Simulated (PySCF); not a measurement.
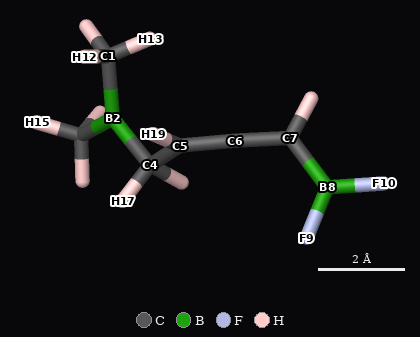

**Figure 1.** The structure (stick view, seen at a tilt; atoms are numbered from 1 in the order of the input).

## C6H10B2F2: NMR shielding calculation

System: C6H10B2F2.
Method: GIAO PBE0/6-31G* NMR shielding, non-relativistic, gas phase (PySCF 2.14.0).

The geometry comes from this level: GFN2-xTB. Figures and captions count atoms from 1; the log counts them from 0 in places.

### The input
```
{"job": {"xc": "PBE0", "basis": "6-31G*", "kind": "nmr", "pop": false}, "charge": 0, "multiplicity": 1}
C     -2.109369    -0.388210    -1.261955
B     -1.668763    -0.190073     0.236066
C     -2.597439    -0.666944     1.415542
C     -0.278961     0.492263     0.586868
C      0.563862     0.901636    -0.589173
C      1.691183     0.357938    -0.907525
C      2.854154    -0.184430    -1.182828
B      4.189849     0.347864    -0.640484
F      4.294435     1.395379     0.162514
F      5.352496    -0.214264    -0.935469
H     -3.008320    -0.986882    -1.385746
H     -2.302381     0.580393    -1.724073
H     -1.315928    -0.841641    -1.854510
H     -2.653032    -1.755749     1.417223
H     -3.622209    -0.322946     1.284228
H     -2.264357    -0.359395     2.403708
H     -0.470378     1.384544     1.191628
H      0.302082    -0.178067     1.225325
H      0.160798     1.691299    -1.209279
H      2.877131    -1.052037    -1.833502
```

The first line tells a small driver script what to run in PySCF; the rest is the geometry in Å.

Command:
```bash
OMP_NUM_THREADS=1 python <driver script> task.json out
```

### What the program printed
```
coarse grid: 17064 points
cycle   1  E = -483.4992441666  dE =  1.123e+00  |g| = 8.000e-01  |ddm| = 4.331e+00
cycle   2  E = -483.4532851169  dE =  4.596e-02  |g| = 9.808e-01  |ddm| = 1.384e+00
cycle   3  E = -483.6283910370  dE = -1.751e-01  |g| = 1.109e-01  |ddm| = 7.924e-01
cycle   4  E = -483.6310428942  dE = -2.652e-03  |g| = 3.395e-02  |ddm| = 1.345e-01
cycle   5  E = -483.6312834005  dE = -2.405e-04  |g| = 1.561e-02  |ddm| = 4.236e-02
cycle   6  E = -483.6313460190  dE = -6.262e-05  |g| = 2.513e-03  |ddm| = 1.714e-02
cycle   7  E = -483.6313477224  dE = -1.703e-06  |g| = 4.208e-04  |ddm| = 3.358e-03
final grid: 166592 points
cycle   8  E = -483.5735215525  dE = -4.860e-05  |g| = 8.432e-03  |ddm| = 3.148e-02
cycle   9  E = -483.5735209076  dE =  6.449e-07  |g| = 8.702e-03  |ddm| = 1.618e-02
cycle  10  E = -483.5735409426  dE = -2.004e-05  |g| = 8.152e-04  |ddm| = 8.468e-03
cycle  11  E = -483.5735411063  dE = -1.637e-07  |g| = 2.783e-04  |ddm| = 1.083e-03
cycle  12  E = -483.5735411260  dE = -1.973e-08  |g| = 7.647e-05  |ddm| = 3.147e-04
cycle  13  E = -483.5735411272  dE = -1.177e-09  |g| = 2.032e-05  |ddm| = 8.098e-05
cycle  14  E = -483.5735411273  dE = -7.537e-11  |g| = 4.157e-06  |ddm| = 1.841e-05
```

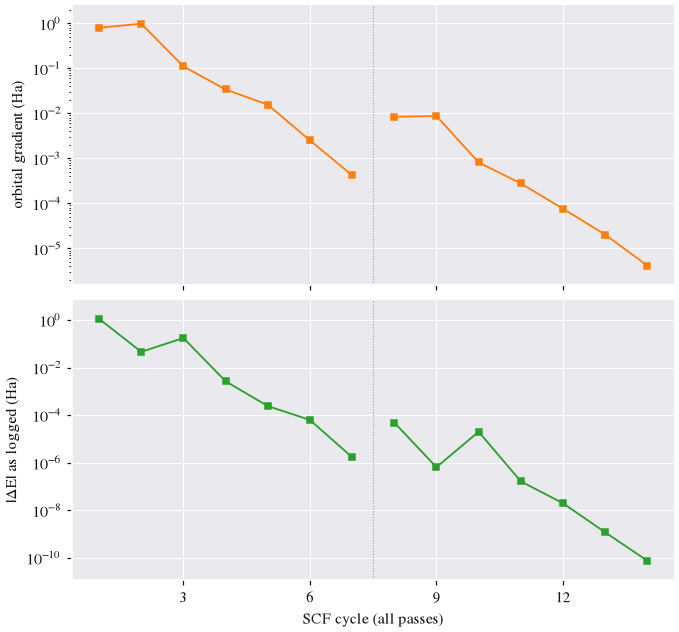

**Figure 2.** Convergence of the self-consistent field: orbital gradient and size of the energy change against the SCF cycle. The dotted line marks the change from a coarse to the final integration grid. The first 7 cycles use a coarse grid, the final grid takes over at cycle 8, and the field converges after 14 cycles in all.

```
converged SCF energy = -483.5735411273

GIAO shielding tensors (ppm)
atom      isotropic    diamagn.    paramagn.     s11        s22        s33       span
  0 C      183.069     251.780     -68.711    165.827    189.526    193.854     28.027
  1 B       31.128     190.859    -159.731    -22.062    -12.151    127.596    149.658
  2 C      181.885     250.646     -68.761    164.319    186.507    194.829     30.509
  3 C      165.350     250.972     -85.622    148.821    167.181    180.048     31.227
  4 C      112.598     271.002    -158.404     31.128    132.629    174.036    142.908
  5 C      -15.197     245.060    -260.257    -64.685     -5.486     24.579     89.264
  6 C      125.701     271.838    -146.138     57.178    137.511    182.413    125.235
  7 B       90.409     197.024    -106.615     74.624     94.887    101.716     27.093
  8 F      273.717     471.872    -198.155    121.721    313.460    385.969    264.248
  9 F      268.831     460.823    -191.992    122.027    305.155    379.312    257.285
 10 H       31.309      30.748       0.561     27.492     30.398     36.038      8.546
 11 H       31.742      31.092       0.650     27.400     31.235     36.591      9.191
 12 H       31.207      32.229      -1.022     26.384     31.562     35.674      9.290
 13 H       31.598      30.214       1.385     28.234     30.016     36.545      8.311
 14 H       31.349      29.448       1.901     27.610     30.222     36.217      8.607
 15 H       31.443      30.922       0.521     27.594     31.110     35.624      8.030
 16 H       30.183      31.733      -1.550     25.267     30.180     35.101      9.835
 17 H       30.092      34.026      -3.935     25.344     31.805     33.126      7.781
 18 H       26.989      31.913      -4.924     25.357     26.696     28.913      3.556
 19 H       27.801      33.764      -5.963     24.825     28.304     30.274      5.449
```

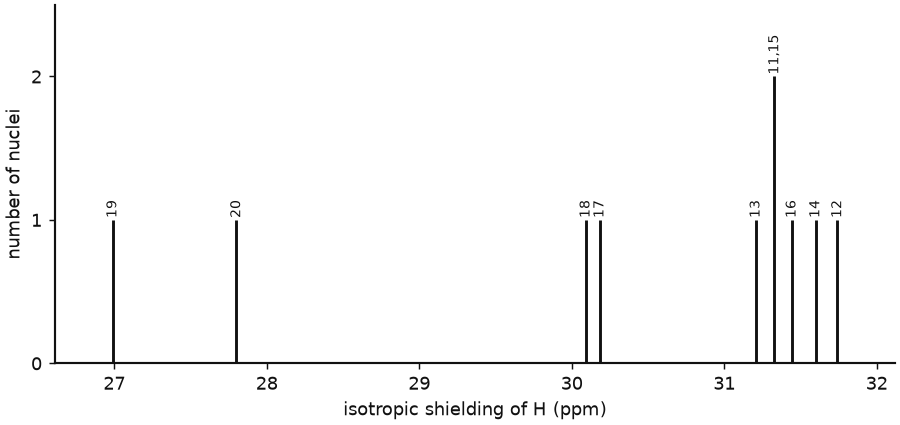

**Figure 3.** Isotropic shieldings of the hydrogen nuclei in this fixed geometry, labelled by atom number; shielding grows to the right, so chemical shift grows to the left. The least shielded is H19 (27.0 ppm), the most shielded H12 (31.7 ppm).

### Summary

| quantity | value |
| --- | --- |
| outcome | converged |
| total energy | −483.573541 hartree |
| HOMO | −7.02 eV |
| LUMO | −0.73 eV |
| dipole moment | 3.07 D |
| isotropic shielding, C | −15.2 to 183.1 ppm |
| isotropic shielding, B | 31.1 to 90.4 ppm |
| isotropic shielding, F | 268.8 to 273.7 ppm |
| isotropic shielding, H | 27.0 to 31.7 ppm |
| hardware | 1 CPU thread, shared host |
| wall time | 25 s |
| peak memory | 0.82 GiB |

Hardware used: one thread of Intel Xeon Platinum 8488C. The machine was shared with other jobs.
